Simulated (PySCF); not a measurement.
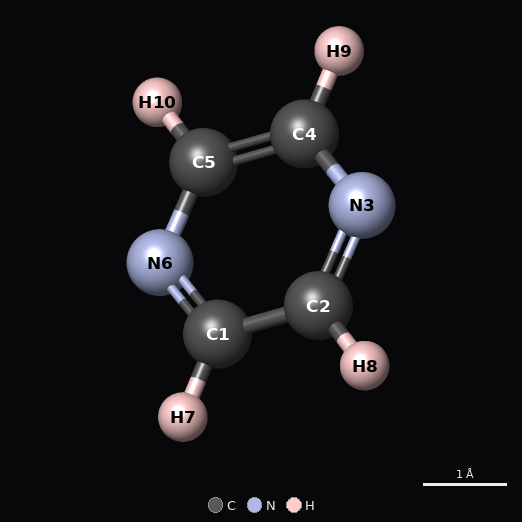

The atoms are numbered. The geometry was computed by an optimisation with PBE0-D3(BJ)/def2-SVP. No frequency run is at hand to confirm it as a minimum.

Give the bond lengths.

```json
{"bond": "C1–C2", "length (Å)": "1.397", "order": "aromatic"}
{"bond": "C1–N6", "length (Å)": "1.329", "order": "aromatic"}
{"bond": "C1–H7", "length (Å)": "1.096", "order": "single"}
{"bond": "C2–N3", "length (Å)": "1.329", "order": "aromatic"}
{"bond": "C2–H8", "length (Å)": "1.096", "order": "single"}
{"bond": "N3–C4", "length (Å)": "1.330", "order": "aromatic"}
{"bond": "C4–C5", "length (Å)": "1.397", "order": "aromatic"}
{"bond": "C4–H9", "length (Å)": "1.096", "order": "single"}
{"bond": "C5–N6", "length (Å)": "1.329", "order": "aromatic"}
{"bond": "C5–H10", "length (Å)": "1.096", "order": "single"}
```

Cost: the PBE0-D3(BJ)/def2-SVP geometry optimisation behind this (10 atoms in its input) took 27 s of wall time on one thread of Arm Neoverse V2, with a peak memory of 0.43 GiB. The host was shared with other jobs, which can slow a run.
